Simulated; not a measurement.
## Mending a single-point calculation on RaCl$_{3}$

System: RaCl$_{3}$ (slab, 8 atoms in the cell).
Method of run 1: DFT PBEsol, scalar-relativistic, plane waves, PAW, no spin polarisation.

The run did not end well. Text and figures count atoms from 1; the logs count them from 0 in places.

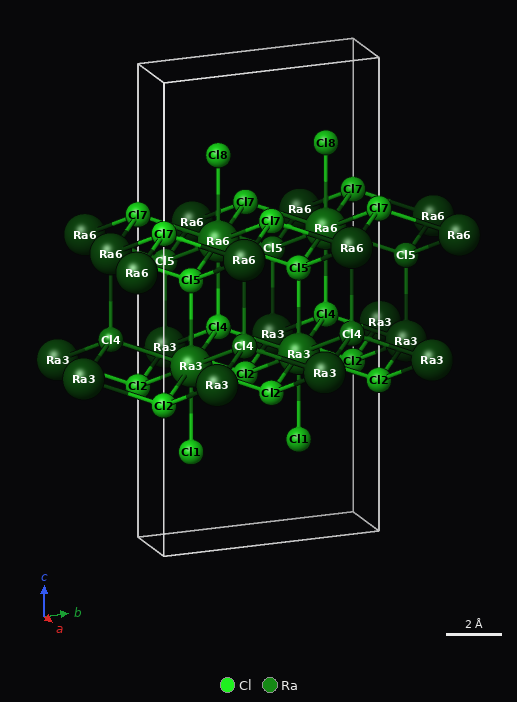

Fig. 1: The structure (ball-and-stick view of the 1 × 2 repeat of the cell, with the vacuum cut short, seen slightly off an axis; neighbours outside the cell are drawn fainter; atoms are numbered from 1 in the order of the input). Near neighbours in the crystal (not all of them lie inside the picture): Cl has 1 Ra at 3.21 Å; Cl has 3 Ra at 3.21 Å; Ra has 8 Cl at 3.21 Å; Cl has 4 Ra at 3.21 Å.

## Input, run 1
```yaml
crystal:
  lattice:
    - [5.2408764448, 0.0, 0.0]
    - [-2.6204382224, 4.5387321393, 0.0]
    - [0.0, 0.0, 25.6978942457]
  atoms:
    - { symbol: Cl, position: [0.6666666667, 0.3333333333, 0.291852707] }
    - { symbol: Cl, position: [0.0, 0.0, 0.3751116242] }
    - { symbol: Ra, position: [0.6666666667, 0.3333333333, 0.4167410828] }
    - { symbol: Cl, position: [0.3333333333, 0.6666666667, 0.4583705414] }
    - { symbol: Cl, position: [0.6666666667, 0.3333333333, 0.5416294586] }
    - { symbol: Ra, position: [0.3333333333, 0.6666666667, 0.5832589172] }
    - { symbol: Cl, position: [0.0, 0.0, 0.6248883758] }
    - { symbol: Cl, position: [0.3333333333, 0.6666666667, 0.708147293] }
basis:
  ecutwfc: 600
  ecutrho_ratio: 5
kpoints:
  mp_grid: { grid: [6, 6, 1] }
hamiltonian:
  xc: pbesol
scf:
  occupations: { method: gaussian, width: 0.05 }
  max_iter: 2
output:
  forces: true
  stress: true
  eigenvalues: true
efield:
  axis: 3
  dipole_correction: true
  ramp_width: 0.04
```

Launched with:
```bash
dft run input.yaml --threads 2 --pin off --max-ram 5632MiB --backend cpu --events-out ev --progress --plain --runs-dir out
```

Hardware: 2 threads of Arm Neoverse V1, 24 GiB of memory available, shared host.

## Output, shortened to warnings, some set-up lines, iterations and results (run 1)
```
Error: did not converge after 2 iterations: dr2 = 1.16e0 (threshold 1.00e-7), under the density mixer `msr1`, which `scf.mixing.algorithm: auto` chose by the deck's other keys (type `scf.mixing.algorithm: msr1` to keep it); raise `scf.max_iter`, which need not help a stalled SCF, or adjust the mixing (`scf.mixing`) or, under a smearing, its width (`scf.occupations.width`, in either direction: …
Basis set: ecut = 600 eV, 20611 PW (Γ), exchange–correlation on 96×96×480 points (8 copies of the dense FFT grid, shifted against one another)
Symmetry: 6 space group operations
k-points: 7 of 36 (time reversal used)
Initial density: superposition of atomic densities (neutral atoms: chi_scale 0, normalization atom)
[...]
SCF iter   1: F=—  HF=-36748.012293 eV  |F-HF|=—  |Δ(HF+E_count)|=         —  Δρ=1.50e-2  dr2=2.78e0  ethr=3.10e-3  p=0.000 e·Å  D=3.47e-14 V/Å  ΔV_dip=-0.00 eV  …
SCF iter   2: F=—  HF=-36747.606313 eV  |F-HF|=—  |Δ(HF+E_count)|=   4.06e-1  Δρ=1.16e-2  dr2=1.16e0  ethr=3.10e-3  p=0.000 e·Å  D=4.37e-9 V/Å  ΔV_dip=-0.00 eV  …
Error: did not converge after 2 iterations: dr2 = 1.16e0 (threshold 1.00e-7), under the density mixer `msr1`, which `scf.mixing.algorithm: auto` chose by the deck's other keys (type `scf.mixing.algorithm: msr1` to keep it); raise `scf.max_iter`, which need not help a stalled SCF, or adjust the …
```

> What should be changed in this input?

The run did not converge: “did not converge after 2 iterations: dr2 = 1.16e0 (threshold 1.00e-7), under the density mixer `msr1`, which `scf.mixing.algorithm: auto` chose by the deck's other keys (type `scf.mixing.algorithm: msr1` to keep it) …” Its last values aren't those of a finished run.

A run of the same system that converges differs from this input as follows (lines with − go, lines with + come):
```diff
-  max_iter: 2
+  n_extra_bands: 30
```

## Output, shortened to warnings, some set-up lines, iterations and results (run 2)
```
Basis set: ecut = 600 eV, 20611 PW (Γ), exchange–correlation on 96×96×480 points (8 copies of the dense FFT grid, shifted against one another)
Symmetry: 6 space group operations
k-points: 7 of 36 (time reversal used)
Initial density: superposition of atomic densities (neutral atoms: chi_scale 0, normalization atom)
[...]
SCF iter   1: F=—  HF=-36748.007457 eV  |F-HF|=—  |Δ(HF+E_count)|=         —  Δρ=1.51e-2  dr2=2.84e0  ethr=3.10e-3  p=0.000 e·Å  D=3.47e-14 V/Å  ΔV_dip=-0.00 eV  …
SCF iter   2: F=—  HF=-36747.610768 eV  |F-HF|=—  |Δ(HF+E_count)|=   3.97e-1  Δρ=1.17e-2  dr2=1.17e0  ethr=3.10e-3  p=-0.000 e·Å  D=-1.17e-6 V/Å  ΔV_dip=0.00 eV  …
SCF iter   3: F=—  HF=-36747.619512 eV  |F-HF|=—  |Δ(HF+E_count)|=   8.74e-3  Δρ=8.48e-3  dr2=1.04e0  ethr=1.43e-3  p=-0.000 e·Å  D=-4.34e-7 V/Å  ΔV_dip=0.00 eV  …
SCF iter   4: F=—  HF=-36747.594743 eV  |F-HF|=—  |Δ(HF+E_count)|=   2.48e-2  Δρ=6.97e-3  dr2=8.08e-1  ethr=1.27e-3  p=0.000 e·Å  D=1.58e-6 V/Å  ΔV_dip=-0.00 eV  …
SCF iter   5: F=—  HF=-36747.539250 eV  |F-HF|=—  |Δ(HF+E_count)|=   5.55e-2  Δρ=4.31e-3  dr2=3.05e-1  ethr=9.85e-4  p=0.000 e·Å  D=4.30e-6 V/Å  ΔV_dip=-0.00 eV  …
[... 6 lines ...]
SCF iter  12: F=—  HF=-36747.510227 eV  |F-HF|=—  |Δ(HF+E_count)|=   5.98e-6  Δρ=3.04e-5  dr2=6.49e-6  ethr=1.80e-7  p=-0.000 e·Å  D=-2.22e-6 V/Å  ΔV_dip=0.00 eV  …
SCF iter  13: F=—  HF=-36747.510245 eV  |F-HF|=—  |Δ(HF+E_count)|=   1.81e-5  Δρ=6.76e-6  dr2=1.04e-6  ethr=7.91e-9  p=-0.000 e·Å  D=-1.18e-6 V/Å  ΔV_dip=0.00 eV  …
SCF iter  14: F=—  HF=-36747.510245 eV  |F-HF|=—  |Δ(HF+E_count)|=   1.41e-7  Δρ=3.57e-6  dr2=1.86e-7  ethr=1.27e-9  p=-0.000 e·Å  D=-7.13e-7 V/Å  ΔV_dip=0.00 eV  …
SCF iter  15: F=-36747.510245 eV  HF=-36747.510245 eV  |F-HF|=1.06e-8  |Δ(HF+E_count)|=   3.60e-9  Δρ=2.05e-6  dr2=3.26e-8  ethr=1.22e-10  p=-0.000 e·Å  D=-2.96e-7 V/Å  …
SCF 1 converged in 15 iterations: F = -36747.510245 eV  dr2 = 3.26e-8
SCF converged after 15 iterations
Free energy (F): -36747.510245 eV
Harris-Foulkes:  -36747.510245 eV  (|F-HF|=1.06e-8)
Internal energy: -36747.439877 eV  (E = F + TS)
E sigma→0 (E₀):  -36747.475061 eV
Entropy (-TS):   -0.070368 eV (-8.796 meV/atom)
Fermi energy:    -3.629709 eV
Dipole field:    D = -0.000017 V/Å  (p = -0.000059 e·Å, saw-weighted, corrected)
Work function:   Φ+ = 8.5128 eV   Φ− = 8.5123 eV
Levels:          The Fermi level and band energies are counted from a zero that moves with the ramp; work functions are not
--- Per-component energies (eV) ---
  E_band       = -1895.936673
  E_kinetic    = 1610.357777
  E_local      = -46772.150178  (includes V_loc(G=0)·N_el)
  E_nonlocal   = 1150.518789
  E_hartree    = 22028.238918
  E_xc         = -1819.375083
  E_vxc        = -1113.516101  (∫ρ·V_xc dr)
  E_paw        = -26370.006045  (= ΣΔE_a)
  E_vpaw       = -827.643045  (= ΣTr[D̂ρ^β])
  E_aug_tail   = 0.000494  (compensation charges beyond the density's cutoff)
  E_efield     = 0.000000  (sawtooth field / dipole correction)
  E_vefield    = 0.000000  (∫n·V_field dr)
  E_ewald      = 13424.068429
  E_core_change = 0.907022  (= ΣΔE_core)
  E_smearing   = -0.070368  (= −TS)
  E_closure    = 0.000000  (closes the sum)
  Σ components = -36747.510245   (vs F -36747.510245, Δ=0.00e0)
--- Forces (eV/Å), atoms counted from 1 ---
  atom   1  Cl     0.00000000    -0.00000000     0.30224307
  atom   2  Cl     0.00000000    -0.00000000     0.01735244
  atom   3  Ra    -0.00000000     0.00000000    -0.40188121
  atom   4  Cl    -0.00000000     0.00000000     0.02049909
  atom   5  Cl     0.00000000    -0.00000000    -0.02049647
  atom   6  Ra     0.00000000    -0.00000000     0.40188402
  atom   7  Cl    -0.00000000     0.00000000    -0.01736218
  atom   8  Cl    -0.00000000     0.00000000    -0.30223714
  max |Σ_I F_I| component: 1.62e-6 eV/Å
--- Stress (GPa, compression-positive) ---
       -0.183987      -0.000000      -0.000000
       -0.000000      -0.183987       0.000000
       -0.000000       0.000000      -0.437421
  P = ⅓ Tr σ = -0.2685 GPa (-2.685 kbar)
```

## The two runs side by side

```csv
quantity,run 1,run 2
outcome,not converged,converged
free energy per atom (eV),–,−4593.4388
gap on the mesh (eV),–,0.00
work function (eV),–,8.51
largest force (eV/Å),–,0.402
SCF iterations,–,15
irreducible k-points,–,7
plane waves at Γ,–,20611
wall time (shared host),16 s,36 s
```

Notes on run 2: Spin–orbit coupling is left out, which matters for Ra.
